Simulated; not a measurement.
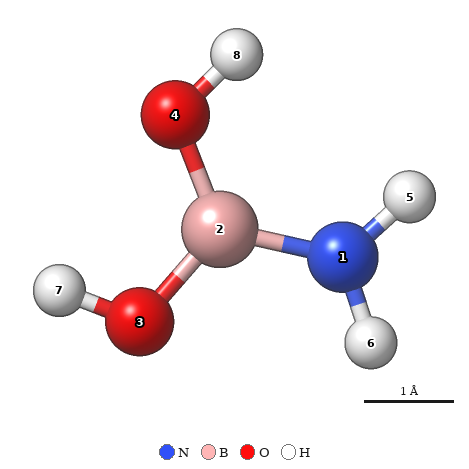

**Figure 1.** The input geometry (ball-and-stick view, seen on its broad side; atoms are numbered from 1 in the order of the input).

Nudged elastic band of BNH$_{4}$O$_{2}$

BNH$_{4}$O$_{2}$, computed with RKS PBE-D4/def2-SVP.

One setting was made poor on purpose. It belongs to a series of runs on one base structure; here: band between the two ends. Figures and captions count atoms from 1; the log counts them from 0 in places.

## Input file
```yaml
crystal:
  periodic: [false, false, false]
  atoms:
    - { symbol: "N", position_ang: [-0.652376, 0.9513, 0.053741] }
    - { symbol: B, position_ang: [0.24875, -0.145869, -0.049739] }
    - { symbol: O, position_ang: [1.559152, 0.11481, -0.401362] }
    - { symbol: O, position_ang: [-0.107383, -1.467892, 0.183493] }
    - { symbol: H, position_ang: [-1.639118, 0.878338, 0.28621] }
    - { symbol: H, position_ang: [-0.341039, 1.90235, -0.133617] }
    - { symbol: H, position_ang: [2.063332, -0.716383, -0.42831] }
    - { symbol: H, position_ang: [-1.039317, -1.573956, 0.433883] }
basis:
  gaussian: { orbitals: def2-SVP }
hamiltonian:
  xc: pbe
  dispersion: d4
neb:
  order_check: false
  images: 1
  f_tol: 0.05
  max_iterations: 60
  climbing: false
  final_atoms:
    - { symbol: "N", position_ang: [-0.01826513, 0.94200182, 0.3206736] }
    - { symbol: B, position_ang: [0.1824629, -0.5219247, -0.50976199] }
    - { symbol: O, position_ang: [0.72559384, -0.46317924, -1.64803676] }
    - { symbol: O, position_ang: [-0.35745158, -1.45584666, 0.37889494] }
    - { symbol: H, position_ang: [-1.01257269, 1.16917385, 0.47159076] }
    - { symbol: H, position_ang: [0.40812215, 1.66456743, -0.27528557] }
    - { symbol: H, position_ang: [0.44138598, 0.94071601, 1.24358917] }
    - { symbol: H, position_ang: [-0.27727446, -2.3328105, -0.03736515] }
  initial_path:
    images:
      - { positions_ang: [[-0.652376, 0.9513, 0.053741], [0.24875, -0.145869, -0.049739], [1.559152, 0.11481, -0.401362], [-0.107383, -1.467892, 0.183493], [-1.639118, 0.878338, 0.28621], [-0.341039, 1.90235, -0.133617], [2.063332, -0.716383, -0.42831], [-1.039317, -1.573956, 0.433883]] }
      - { positions_ang: [[-0.35761641, 1.00167492, -0.33423761], [0.30652252, -0.2506996, 0.01142302], [1.71239222, -0.23216499, 0.27702346], [-0.35686307, -1.49498887, 0.08155162], [-1.41308088, 0.81746333, -0.49684107], [-0.33258032, 1.69369265, 0.47408475], [1.23817822, -0.04378368, -1.08023386], [-0.70495129, -1.54849574, 1.0115287]] }
      - { positions_ang: [[-0.01826513, 0.94200182, 0.3206736], [0.1824629, -0.5219247, -0.50976199], [0.72559384, -0.46317924, -1.64803676], [-0.35745158, -1.45584666, 0.37889494], [-1.01257269, 1.16917385, 0.47159076], [0.40812215, 1.66456743, -0.27528557], [0.44138598, 0.94071601, 1.24358917], [-0.27727446, -2.3328105, -0.03736515]] }
```

Machine: 1 thread of Intel Xeon (Emerald Rapids), 192 GiB of memory available, shared host.

Launched with:
```bash
dft run input.yaml --threads 1 --pin off --max-ram 2048MiB --backend cpu --events-out ev --progress --plain --runs-dir out
```

## Output
```
Engine: dft, x86_64-unknown-linux-gnu
Functional definition: PBE
  parameter kappa = 0.804
  parameter beta = 0.06672455060314922
  exchange = pbe_x(kappa = kappa, mu = beta*pi^2/3)
  correlation = pbe_c(beta = beta)
844 factors; their error is unknown
mean field evaluation 1: about -6304.7817 eV, gradient 8.4e1 eV
mean field evaluation 2: about -6282.3995 eV, gradient 1.3e2 eV
mean field evaluation 4: about -6317.4257 eV, gradient 6.8e0 eV
mean field evaluation 8: about -6317.5114 eV, gradient 9.7e-2 eV
mean field evaluation 16: about -6317.4824 eV, gradient 3.7e-5 eV
mean field -6317.48244977 eV, -232.1631978856 hartree, gradient 3.7e-5 eV, S^2 0.000000; 0 other end points of the search recorded, 0 dependent functions left out
the calculation of the forces begins
reference -6317.48247946 eV, -232.1631989766 hartree; 16, 16 occupied and 60, 60 virtual orbitals, 844 factors
844 factors; their error is unknown
mean field evaluation 32: about -6316.3669 eV, gradient 6.5e-4 eV
mean field -6316.36685408 eV, -232.1222005003 hartree, gradient 4.5e-5 eV, S^2 0.000000; 0 other end points of the search recorded, 0 dependent functions left out
[... from here on the field's lines of each further geometry are left out, up to the last ...]
NEB iter   1: max|band force component| = 5.130e0 eV/Å  barrier→ = 3.7425 eV  barrier← = 2.6290 eV  Δτ_max = 0.1088 Å  (79 SCF iters)
NEB iter   2: max|band force component| = 5.690e0 eV/Å  barrier→ = 3.1288 eV  barrier← = 2.0153 eV  Δτ_max = 0.0706 Å  (35 SCF iters)
NEB iter   3: max|band force component| = 5.465e0 eV/Å  barrier→ = 2.8602 eV  barrier← = 1.7467 eV  Δτ_max = 0.1869 Å  (28 SCF iters)
NEB iter   4: max|band force component| = 4.560e0 eV/Å  barrier→ = 2.5784 eV  barrier← = 1.4649 eV  Δτ_max = 0.2000 Å  (35 SCF iters)
NEB iter   5: max|band force component| = 3.044e0 eV/Å  barrier→ = 1.9806 eV  barrier← = 0.8671 eV  Δτ_max = 0.1998 Å  (34 SCF iters)
NEB iter   6: max|band force component| = 3.303e0 eV/Å  barrier→ = 1.5989 eV  barrier← = 0.4854 eV  Δτ_max = 0.1971 Å  (33 SCF iters)
NEB iter   7: max|band force component| = 1.393e0 eV/Å  barrier→ = 1.3280 eV  barrier← = 0.2145 eV  Δτ_max = 0.1944 Å  (34 SCF iters)
NEB iter   8: max|band force component| = 5.435e0 eV/Å  barrier→ = 2.3169 eV  barrier← = 1.2034 eV  Δτ_max = 0.0976 Å  (34 SCF iters)
NEB iter   9: max|band force component| = 1.174e0 eV/Å  barrier→ = 1.4436 eV  barrier← = 0.3301 eV  Δτ_max = 0.1904 Å  (35 SCF iters)
NEB iter  10: max|band force component| = 1.105e0 eV/Å  barrier→ = 1.2907 eV  barrier← = 0.1773 eV  Δτ_max = 0.1955 Å  (33 SCF iters)
NEB iter  11: max|band force component| = 1.269e0 eV/Å  barrier→ = 1.1135 eV  barrier← = 0.0000 eV  Δτ_max = 0.0995 Å  (32 SCF iters)
NEB iter  12: max|band force component| = 1.665e0 eV/Å  barrier→ = 1.1135 eV  barrier← = 0.0000 eV  Δτ_max = 0.0494 Å  (26 SCF iters)
NEB iter  13: max|band force component| = 9.293e-1 eV/Å  barrier→ = 1.1135 eV  barrier← = 0.0000 eV  Δτ_max = 0.0492 Å  (26 SCF iters)
NEB iter  14: max|band force component| = 6.928e-1 eV/Å  barrier→ = 1.1135 eV  barrier← = 0.0000 eV  Δτ_max = 0.0998 Å  (29 SCF iters)
NEB iter  15: max|band force component| = 6.081e-1 eV/Å  barrier→ = 1.1135 eV  barrier← = 0.0000 eV  Δτ_max = 0.1942 Å  (27 SCF iters)
NEB iter  16: max|band force component| = 4.058e-1 eV/Å  barrier→ = 1.1135 eV  barrier← = 0.0000 eV  Δτ_max = 0.1939 Å  (32 SCF iters)
NEB iter  17: max|band force component| = 5.574e-1 eV/Å  barrier→ = 1.1135 eV  barrier← = 0.0000 eV  Δτ_max = 0.0461 Å  (33 SCF iters)
NEB iter  18: max|band force component| = 3.980e-1 eV/Å  barrier→ = 1.1135 eV  barrier← = 0.0000 eV  Δτ_max = 0.0390 Å  (28 SCF iters)
NEB iter  19: max|band force component| = 9.911e-2 eV/Å  barrier→ = 1.1135 eV  barrier← = 0.0000 eV  Δτ_max = 0.0145 Å  (27 SCF iters)
NEB iter  20: max|band force component| = 1.847e-1 eV/Å  barrier→ = 1.1135 eV  barrier← = 0.0000 eV  Δτ_max = 0.0071 Å  (27 SCF iters)
the calculation of the forces begins
reference -6316.74697564 eV, -232.1361697098 hartree; 16, 16 occupied and 60, 60 virtual orbitals, 844 factors
844 factors; their error is unknown
mean field evaluation 224: about -6316.7469 eV, gradient 1.8e-5 eV
mean field -6316.74694608 eV, -232.1361686234 hartree, gradient 2.1e-5 eV, S^2 0.000000; 1 other end points of the search recorded, 0 dependent functions left out
the calculation of the forces begins
reference -6316.74697564 eV, -232.1361697098 hartree; 16, 16 occupied and 60, 60 virtual orbitals, 844 factors
NEB iter  21: max|band force component| = 3.474e-2 eV/Å  barrier→ = 1.1135 eV  barrier← = 0.0000 eV  Δτ_max = 0.0000 Å  (54 SCF iters)
```

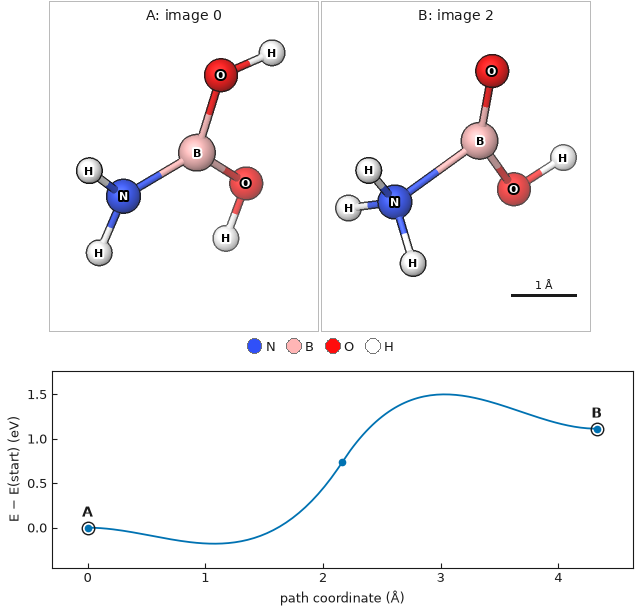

**Figure 2.** Images of the last band (counted from 0; ball-and-stick, seen at a tilt) above the energy along the path; the line is a cubic interpolation that uses the forces. No image lies above both ends; the end is 1.113 eV above the start. The path is 4.33 Å long. The band converged in 21 iterations.

```
Total energy: -6316.47132675 eV, -232.1260397999 hartree
Atom 0 at    -0.018265     0.942002     0.320674 Å, force    -0.003836     0.003480     0.002052 eV/Å
Atom 1 at     0.182463    -0.521925    -0.509762 Å, force     0.002838     0.003277    -0.009291 eV/Å
Atom 2 at     0.725594    -0.463179    -1.648037 Å, force    -0.004389    -0.001329     0.012943 eV/Å
Atom 3 at    -0.357452    -1.455847     0.378895 Å, force     0.001863    -0.002091    -0.007078 eV/Å
Atom 4 at    -1.012573     1.169174     0.471591 Å, force     0.010695    -0.000157    -0.000318 eV/Å
Atom 5 at     0.408122     1.664567    -0.275286 Å, force    -0.004297    -0.005500     0.004383 eV/Å
Atom 6 at     0.441386     0.940716     1.243589 Å, force    -0.002093     0.002567    -0.005745 eV/Å
Atom 7 at    -0.277274    -2.332810    -0.037365 Å, force    -0.000782    -0.000247     0.003055 eV/Å
Dipole moment:    -0.320500     0.704822     0.869514 e Å
this run last wrote the band of iteration 21 to [file]
```

## The last band as extended XYZ (Å, eV, eV/Å)
```
8
Properties=species:S:1:pos:R:3:forces:R:3 image=0 energy=-6317.58478
N    -0.6524    0.9513    0.0537   -0.0021  -0.0004  -0.0011
B     0.2487   -0.1459   -0.0497    0.0010  -0.0012   0.0002
O     1.5592    0.1148   -0.4014    0.0001   0.0004   0.0002
O    -0.1074   -1.4679    0.1835    0.0002   0.0002   0.0011
H    -1.6391    0.8783    0.2862    0.0021   0.0005   0.0011
H    -0.3410    1.9023   -0.1336   -0.0007   0.0007  -0.0002
H     2.0633   -0.7164   -0.4283   -0.0003  -0.0003   0.0000
H    -1.0393   -1.5740    0.4339   -0.0003   0.0000  -0.0013
8
Properties=species:S:1:pos:R:3:forces:R:3 image=1 energy=-6316.84928
N    -0.4894    0.9239   -0.3086   -0.4343  -0.0578  -0.2275
B     0.0376   -0.3831   -0.0283   -0.3956   0.2953   0.1387
O     1.4234   -0.3212   -0.0676    0.1685   0.7342   1.1119
O    -0.7061   -1.4141    0.4742   -0.2942  -0.2002  -0.3583
H    -1.4649    1.1746   -0.3917   -0.4114   0.1050   0.0335
H     0.1412    1.5165   -0.8564   -0.3995   0.0336  -0.0991
H     1.2991    0.5988    0.3490    1.6701  -0.9644  -0.5686
H    -0.1490   -2.1526    0.7738    0.0964   0.0543  -0.0305
8
Properties=species:S:1:pos:R:3:forces:R:3 image=2 energy=-6316.47130
N    -0.0183    0.9420    0.3207   -0.0038   0.0035   0.0021
B     0.1825   -0.5219   -0.5098    0.0028   0.0033  -0.0093
O     0.7256   -0.4632   -1.6480   -0.0044  -0.0013   0.0129
O    -0.3575   -1.4558    0.3789    0.0019  -0.0021  -0.0071
H    -1.0126    1.1692    0.4716    0.0107  -0.0002  -0.0003
H     0.4081    1.6646   -0.2753   -0.0043  -0.0055   0.0044
H     0.4414    0.9407    1.2436   -0.0021   0.0026  -0.0057
H    -0.2773   -2.3328   -0.0374   -0.0008  -0.0002   0.0031
```

## Key numbers

| quantity | value |
| --- | --- |
| outcome | converged |
| highest image above the start | 1.113 eV |
| highest image above the end | 0.000 eV |
| wall time | 22 s |
| peak memory | 0.15 GiB |

## Notes

A deliberately poor setting: few images. Whether the highest image is a saddle point, and of what order, was not checked.
